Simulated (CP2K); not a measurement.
# Two attempts at Si2NH4F (SMILES F[SiH]1N[SiH2]1)

Aim: a single-point energy of Si2NH4F at PM6.

The results are computed with CP2K 2026.2.

### Step 1. The system as given

Si2NH4F: 8 atoms, total charge 0, spin state singlet. SMILES: `F[SiH]1N[SiH2]1`. The coordinates come from a GFN2-xTB relaxation.

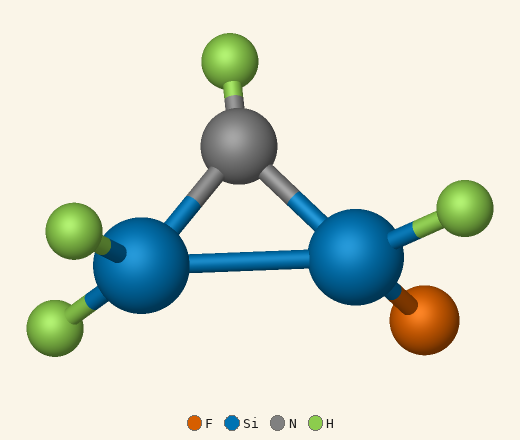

Viewed from a chosen angle; fluorine orange, silicon blue, nitrogen grey, hydrogen green.

### Step 2. Try one

File molecule.xyz:

```xyz
8

F     -1.376900     1.955970    -0.273610
Si    -0.189090     0.933920    -0.697110
N      0.597910     0.176850     0.662710
Si    -0.218600    -1.219780     0.013590
H      0.639480     1.805750    -1.508740
H      1.149620     0.420620     1.471400
H      0.674490    -2.257510    -0.502650
H     -1.276900    -1.815820     0.834410
```

File run.inp:

```
&GLOBAL
 PROJECT run
 RUN_TYPE ENERGY
 PRINT_LEVEL MEDIUM
&END GLOBAL

&FORCE_EVAL
 METHOD Quickstep
 &DFT
  &QS
   METHOD PM6
   EPS_DEFAULT 1.0E-10
   &SE
    &COULOMB
     CUTOFF [angstrom] 50
     RC_RANGE [angstrom] 0
    &END COULOMB
    &EXCHANGE
     CUTOFF [angstrom] 50
     RC_RANGE [angstrom] 0
    &END EXCHANGE
   &END SE
  &END QS
  &POISSON
   PERIODIC NONE
   POISSON_SOLVER ANALYTIC
  &END POISSON
  # self-consistent field
  &SCF
   SCF_GUESS ATOMIC
   EPS_SCF 1.0E-07
   MAX_SCF 3
   ADDED_MOS 8
   &DIAGONALIZATION
    ALGORITHM STANDARD
   &END DIAGONALIZATION
   &MIXING
    METHOD DIRECT_P_MIXING
    ALPHA 0.4
   &END MIXING
  &END SCF
  &PRINT
   &MOMENTS
    PERIODIC F
    REFERENCE COM
    MAX_MOMENT 1
   &END MOMENTS
   &MO ON
    ENERGIES T
    OCCUPATION_NUMBERS T
    NDIGITS 6
    &EACH
     QS_SCF 0
    &END EACH
    ADD_LAST NUMERIC
   &END MO
   &HIRSHFELD OFF
   &END HIRSHFELD
  &END PRINT
 &END DFT
 &SUBSYS
  &CELL
   ABC 14.5 16.2 15
   PERIODIC NONE
  &END CELL
  &TOPOLOGY
   COORD_FILE_NAME molecule.xyz
   COORD_FILE_FORMAT XYZ
   &CENTER_COORDINATES
   &END CENTER_COORDINATES
  &END TOPOLOGY
 &END SUBSYS
&END FORCE_EVAL
```

Command:

```console
$ OMP_NUM_THREADS=1 cp2k.psmp -i run.inp -o run.out
```

The program printed:

```text
CP2K| version string:                                       CP2K version 2026.2
 CP2K| Input file name                                                   run.inp

 GLOBAL| Basis set file name                                           BASIS_SET
 GLOBAL| Potential file name                                           POTENTIAL
 GLOBAL| Coordinate file name                                       molecule.xyz
 GLOBAL| Method name                                                        CP2K
 GLOBAL| Project name                                                        run
 GLOBAL| Run type                                                         ENERGY
 GLOBAL| FFT library                                                       FFTW3
 GLOBAL| Diagonalization library                                       ScaLAPACK
 GLOBAL| Global print level                                               MEDIUM
 GLOBAL| Total number of message passing processes                             1
 GLOBAL| Number of threads for this process                                    1
 GLOBAL| CPU model name                                                  UNKNOWN

[... 153 lines left out ...]
  Step     Update method      Time    Convergence         Total energy    Change
[... 12 lines left out ...]
  Total energy [eV]:                                         -795.48589717100288

  Atomic reference energy [eV]:                               849.11058204750373
  Heat of formation [kcal/mol]:                              1236.61470854181039

 *******************************************************************************
 *   ___                                                                       *
 *  /   \                                                                      *
 * [ABORT]                                                                     *
 *  \___/     SCF run NOT converged. To continue the calculation regardless,   *
 *    |             please set the keyword IGNORE_CONVERGENCE_FAILURE.         *
 *  O/|                                                                        *
 * /| |                                                                        *
 * / \                                                            qs_scf.F:702 *
 *******************************************************************************

 ===== Routine Calling Stack =====

            3 scf_env_do_scf
            2 qs_energies
            1 CP2K

Program received signal SIGABRT: Process abort signal.

Backtrace for this error:
#0  0x48a0f92ff957 in ???
#1  0x48a119bb4cac in __pthread_kill_implementation
#2  0x48a119b5bfb7 in raise
#3  0x48a119b45d37 in abort
#4  0x48a0f99d2d83 in ???
#5  0x48a0f99d4297 in ???
#6  0x48a0fa8a99ab in ???
#7  0x48a0fa8b3c7b in ???
#8  0x48a0fa72555b in ???
#9  0x48a0f93aa0cf in ???
#10  0x48a0f9c8745f in ???
#11  0x48a0f9c89d0b in ???
#12  0x48a0f93a0db3 in ???
#13  0x48a0f939ef13 in ???
#14  0x48a119b46573 in __libc_start_call_main
#15  0x48a119b46657 in __libc_start_main_impl
#16  0x48a0f939f06f in ???
#17  0xffffffffffffffff in ???
```

Run time: 0.34 s. Hardware: 1 thread of Arm Neoverse N1, shared host; peak memory 0.14 GiB.

### Step 3. What went wrong

The iterations ended before the threshold was met.

The log says `\___/     SCF run NOT converged. To continue the calculation regardless,`. Cause: few scf steps. Among its listed settings the sound run differs in this, and the input shows the rest: SCF iteration cap 150 in place of 3.

### Step 4. Try two

molecule.xyz is that of step 2.

File gas.inp:

```
&GLOBAL
  PROJECT gas
  RUN_TYPE ENERGY
  PRINT_LEVEL MEDIUM
&END GLOBAL

&FORCE_EVAL
  METHOD QS
  &DFT
    &QS
      METHOD PM6
      EPS_DEFAULT 1.0E-10
      &SE
        &COULOMB
          CUTOFF [angstrom] 50
          RC_RANGE [angstrom] 0
        &END COULOMB
        &EXCHANGE
          CUTOFF [angstrom] 50
          RC_RANGE [angstrom] 0
        &END EXCHANGE
      &END SE
    &END QS
    &POISSON
      PERIODIC NONE
      POISSON_SOLVER ANALYTIC
    &END POISSON
    &SCF
      SCF_GUESS ATOMIC
      EPS_SCF 1.0E-07
      MAX_SCF 150
      ADDED_MOS 8
      &DIAGONALIZATION
        ALGORITHM STANDARD
      &END DIAGONALIZATION
      &MIXING
        METHOD DIRECT_P_MIXING
        ALPHA 0.4
      &END MIXING
    &END SCF
    &PRINT
      &MOMENTS
        PERIODIC F
        REFERENCE COM
        MAX_MOMENT 1
      &END MOMENTS
      &MO ON
        ENERGIES T
        OCCUPATION_NUMBERS T
        NDIGITS 6
        &EACH
          QS_SCF 0
        &END EACH
        ADD_LAST NUMERIC
      &END MO
      &HIRSHFELD OFF
      &END HIRSHFELD
    &END PRINT
  &END DFT
  &SUBSYS
    &CELL
      ABC 14.5 16.2 15
      PERIODIC NONE
    &END CELL
    &TOPOLOGY
      COORD_FILE_NAME molecule.xyz
      COORD_FILE_FORMAT XYZ
      &CENTER_COORDINATES
      &END CENTER_COORDINATES
    &END TOPOLOGY
  &END SUBSYS
&END FORCE_EVAL
```

Command:

```console
$ OMP_NUM_THREADS=1 cp2k.psmp gas.inp > gas.out
```

The program printed:

```text
CP2K| version string:                                       CP2K version 2026.2
[...]
 GLOBAL| Method name                                                        CP2K
[...]
 GLOBAL| Run type                                                         ENERGY
[...]
                             - Atoms:                                          8
[...]
                             - Spherical basis functions:                     30
[...]
 Number of electrons:                                                         24
[...]
     1 P_Mix/Diag. 0.40E+00    0.0     0.65986120       -26.4397632585 -2.64E+01
[...]
    23 DIIS/Diag.  0.29E-07    0.0     0.00000004       -31.3421131750 -8.53E-14
  *** SCF run converged in    23 steps ***
  Core-core repulsion energy [eV]:                           1158.06198797764068
  Core Hamiltonian energy [eV]:                             -1399.47304421601984
  Two-electron integral energy [eV]:                        -1222.90243248230809
  Electronic energy [eV]:                                   -2010.92426045717389
  Total energy [eV]:                                         -852.86227247953298
  Atomic reference energy [eV]:                               849.11058204750373
  Heat of formation [kcal/mol]:                               -86.51604351293967
[...]
 SE_DIPOLE| Moment [Debye]         -1.31039727       1.70890316      -0.14620955
 SE_DIPOLE| Derivative [a.u.]       0.00000000       0.00000000       0.00000000
 ENERGY| Total FORCE_EVAL ( QS ) energy [hartree]            -31.342113174962428
[...]
```

Wall time 0.44 s (1 thread of Arm Neoverse N1, shared host); peak memory 0.14 GiB.

### Step 5. What came out

At PM6:

| quantity | value |
| --- | --- |
| total energy | -31.34211 Eh |
| dipole moment | 2.16 D |
| HOMO energy | -8.11 eV |
| LUMO energy | -0.27 eV |
| HOMO–LUMO gap | 7.83 eV |
| heat of formation | -86.5 kcal/mol |

In words: Mulliken charges run from -0.61 on N3 to +0.46 on Si2.
